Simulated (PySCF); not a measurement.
# C4H7B (SMILES BCC1C=C1): levels of theory compared

Aim: a comparison of 4 runs (HF/3-21G, PBE0/def2-SVP, M06-2X/aug-cc-pVDZ, SVWN5/def2-TZVP) of C4H7B. The job is set up through a Python script.

The results are computed with PySCF 2.14.0.

## (1) The structure to begin with

C4H7B has 12 atoms, charge 0, and is taken as a singlet. SMILES: `BCC1C=C1`. Geometry: relaxed at GFN2-xTB. This is one conformer, not always the lowest.

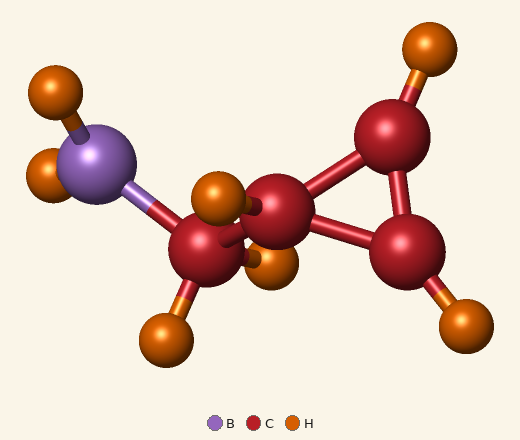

The structure, seen from a chosen angle (boron purple, carbon red, hydrogen orange).

## (2) Energy and gradient at HF/3-21G (run 1)

File run.py:

```python
# BCC1C=C1
from pyscf import gto, scf

mol = gto.Mole()
mol.atom = '''
B       -1.077700      -0.841250       1.465590
C        0.024600      -0.805360       0.349970
C        0.507380       0.568120      -0.088510
C       -0.089650       1.236690      -1.290270
C        1.116440       0.775580      -1.444520
H       -1.307150       0.104000       2.114320
H       -1.653480      -1.838170       1.671180
H       -0.273440      -1.376030      -0.534810
H        0.881930      -1.356450       0.761250
H        0.847340       1.189330       0.738120
H       -0.945300       1.727510      -1.684250
H        1.969040       0.616030      -2.058070
'''
mol.spin = 0
mol.verbose = 3
mol.basis = '3-21g'
mol.max_memory = 1860
mol.build()

calc0 = scf.RHF(mol)
calc0.conv_tol = 1e-10
calc0.kernel()
if not calc0.converged:
    calc0 = calc0.newton().run(calc0.mo_coeff, calc0.mo_occ)

etot = calc0.e_tot
print('Final energy', etot)
grad = calc0.nuc_grad_method().kernel()
calc0.analyze()
```

Run with:

```
OMP_NUM_THREADS=1 python run.py
```

Log:

```text
converged SCF energy = -179.083872354628
[... 18 lines left out ...]
MO #9   energy= -0.767015682223514 occ= 2
[... 9 lines left out ...]
MO #19  energy= 0.106423489747947  occ= 0
[... 9 lines left out ...]
MO #29  energy= 0.420063548928084  occ= 0
[... 9 lines left out ...]
MO #39  energy= 1.00246514451537   occ= 0
[... 9 lines left out ...]
MO #49  energy= 1.35880552170321   occ= 0
[... 9 lines left out ...]
MO #59  energy= 2.38298536574858   occ= 0
[... 13 lines left out ...]
Dipole moment(X, Y, Z, Debye):  0.33431,  0.02825, -0.71443
```

Run time: 2.7 s. Hardware: 1 thread of Intel Xeon at 2.70GHz, shared host; peak memory 0.13 GiB.

## (3) Energy and gradient at PBE0/def2-SVP (run 2)

File job.py:

```python
from pyscf import gto, dft

system = gto.Mole()
system.atom = [
    ('B', (-1.077700, -0.841250, 1.465590)),
    ('C', (0.024600, -0.805360, 0.349970)),
    ('C', (0.507380, 0.568120, -0.088510)),
    ('C', (-0.089650, 1.236690, -1.290270)),
    ('C', (1.116440, 0.775580, -1.444520)),
    ('H', (-1.307150, 0.104000, 2.114320)),
    ('H', (-1.653480, -1.838170, 1.671180)),
    ('H', (-0.273440, -1.376030, -0.534810)),
    ('H', (0.881930, -1.356450, 0.761250)),
    ('H', (0.847340, 1.189330, 0.738120)),
    ('H', (-0.945300, 1.727510, -1.684250)),
    ('H', (1.969040, 0.616030, -2.058070)),
]
system.spin = 0
system.basis = 'def2-svp'
system.max_memory = 1860
system.charge = 0
system.verbose = 4
system.build()

mf = dft.RKS(system, xc='pbe0')
mf.grids.level = 5
mf.conv_tol = 1e-10
mf.kernel()
if not mf.converged:
    mf = mf.newton().run(mf.mo_coeff, mf.mo_occ)

energy = mf.e_tot
print('E(%s) = %.9f' % ('PBE0', energy))
grad = mf.nuc_grad_method().kernel()
mf.analyze()
```

Run with:

```
OMP_NUM_THREADS=1 python job.py
```

Log:

```text
PySCF version 2.14.0

[... 111 lines left out ...]
MO #10  energy= -0.518286405185187 occ= 2
[... 18 lines left out ...]
MO #29  energy= 0.220142859943492  occ= 0
[... 18 lines left out ...]
MO #48  energy= 0.695198745382367  occ= 0
[... 18 lines left out ...]
MO #67  energy= 1.44549032620578   occ= 0
[... 18 lines left out ...]
MO #86  energy= 2.09507416261447   occ= 0
[... 18 lines left out ...]
MO #105 energy= 3.61522266394052   occ= 0
[... 120 lines left out ...]
Dipole moment(X, Y, Z, Debye):  0.46085,  0.02943, -0.75354
```

It took 51 s on 1 thread of Intel Xeon at 2.70GHz, shared host; peak memory 1.1 GiB.

## (4) Energy and gradient at M06-2X/aug-cc-pVDZ (run 3)

File input.py:

```python
import pyscf.grad
from pyscf import gto, dft

mol = gto.M(
    atom='''
B       -1.077700      -0.841250       1.465590
C        0.024600      -0.805360       0.349970
C        0.507380       0.568120      -0.088510
C       -0.089650       1.236690      -1.290270
C        1.116440       0.775580      -1.444520
H       -1.307150       0.104000       2.114320
H       -1.653480      -1.838170       1.671180
H       -0.273440      -1.376030      -0.534810
H        0.881930      -1.356450       0.761250
H        0.847340       1.189330       0.738120
H       -0.945300       1.727510      -1.684250
H        1.969040       0.616030      -2.058070
''',
    basis='aug-cc-pvdz',
    verbose=4,
    charge=0,
    max_memory=1860,
    spin=0,
)

mf = dft.RKS(mol, xc='m06-2x')
mf.conv_tol = 1e-10
mf.grids.level = 5
mf.kernel()
if not mf.converged:
    mf = mf.newton().run(mf.mo_coeff, mf.mo_occ)

e_tot = mf.e_tot
print('Final energy', e_tot)
grad = mf.Gradients().kernel()
mf.analyze()
```

Run with:

```
OMP_NUM_THREADS=1 python input.py
```

Log:

```text
PySCF version 2.14.0

[... 123 lines left out ...]
MO #18  energy= -0.306667581358941 occ= 2
[... 31 lines left out ...]
MO #50  energy= 0.231581825546816  occ= 0
[... 31 lines left out ...]
MO #82  energy= 0.53029362995649   occ= 0
[... 31 lines left out ...]
MO #114 energy= 1.00858313454591   occ= 0
[... 31 lines left out ...]
MO #146 energy= 1.82255081956979   occ= 0
[... 31 lines left out ...]
MO #178 energy= 3.65248421344428   occ= 0
[... 193 lines left out ...]
Dipole moment(X, Y, Z, Debye):  0.39955,  0.06631, -0.67071
```

It took 4.1 min on 1 thread of Intel Xeon at 2.70GHz, shared host; peak memory 2.5 GiB.

## (5) Energy and gradient at SVWN5/def2-TZVP (run 4)

File run.py:

```python
# BCC1C=C1
import pyscf.grad
from pyscf import gto, dft

mol = gto.M(
    atom='''
B   -1.077700  -0.841250   1.465590
C    0.024600  -0.805360   0.349970
C    0.507380   0.568120  -0.088510
C   -0.089650   1.236690  -1.290270
C    1.116440   0.775580  -1.444520
H   -1.307150   0.104000   2.114320
H   -1.653480  -1.838170   1.671180
H   -0.273440  -1.376030  -0.534810
H    0.881930  -1.356450   0.761250
H    0.847340   1.189330   0.738120
H   -0.945300   1.727510  -1.684250
H    1.969040   0.616030  -2.058070
''',
    verbose=3,
    basis='def2-tzvp',
    max_memory=1860,
    charge=0,
)

mf = dft.RKS(mol, xc='svwn')
mf.grids.level = 5
mf.conv_tol = 1e-10
mf.kernel()
if not mf.converged:
    mf = mf.newton().run(mf.mo_coeff, mf.mo_occ)

e_final = mf.e_tot
print('E = %.10f Eh' % e_final)
grad = mf.Gradients().kernel()
mf.analyze()
```

Run with:

```
OMP_NUM_THREADS=1 python run.py
```

Log:

```text
converged SCF energy = -179.65916338166
[... 41 lines left out ...]
MO #32  energy= 0.154974900087282  occ= 0
[... 32 lines left out ...]
MO #65  energy= 0.731271947385799  occ= 0
[... 32 lines left out ...]
MO #98  energy= 1.64034239728712   occ= 0
[... 32 lines left out ...]
MO #131 energy= 2.50124102030835   occ= 0
[... 32 lines left out ...]
MO #164 energy= 3.39313832307407   occ= 0
[... 32 lines left out ...]
MO #197 energy= 22.4268489015441   occ= 0
[... 13 lines left out ...]
Dipole moment(X, Y, Z, Debye):  0.55052,  0.06569, -0.79959
```

Wall time 2.2 min (1 thread of Intel Xeon at 2.70GHz, shared host); peak memory 2.2 GiB.

## (6) Overview of the runs

| run | level | integration grid | energy (Eh) | dipole moment (D) | HOMO energy (eV) | LUMO energy (eV) | wall time |
| --- | --- | --- | --- | --- | --- | --- | --- |
| 1 | HF/3-21G | – | -179.083872 | 0.79 | -9.52 | 2.90 | 2.7 s |
| 2 | PBE0/def2-SVP | 5 | -180.996976 | 0.88 | -7.15 | -1.13 | 51 s |
| 3 | M06-2X/aug-cc-pVDZ | 5 | -181.294874 | 0.78 | -8.34 | -0.46 | 4.1 min |
| 4 | SVWN5/def2-TZVP | 5 | -179.659163 | 0.97 | -6.23 | -2.55 | 2.2 min |

## (7) Outcome

| quantity | value |
| --- | --- |
| run 4: total energy | -179.65916 Eh |
| run 4: dipole moment | 0.97 D |
| run 4: HOMO energy | -6.23 eV |
| run 4: LUMO energy | -2.55 eV |
| run 4: HOMO–LUMO gap | 3.67 eV |
| run 4: largest force on an atom | 1.722 eV/Å |

In words: The dipole moment (its size) runs from 0.78 D (M06-2X/aug-cc-pVDZ) to 0.97 D (SVWN5/def2-TZVP). The two ends differ in method and basis. The HOMO–LUMO gap runs from 3.67 eV (SVWN5/def2-TZVP) to 12.41 eV (HF/3-21G). Totals of different functionals can't be ranked against each other. All runs together took 7.2 min, the longest 4.1 min.
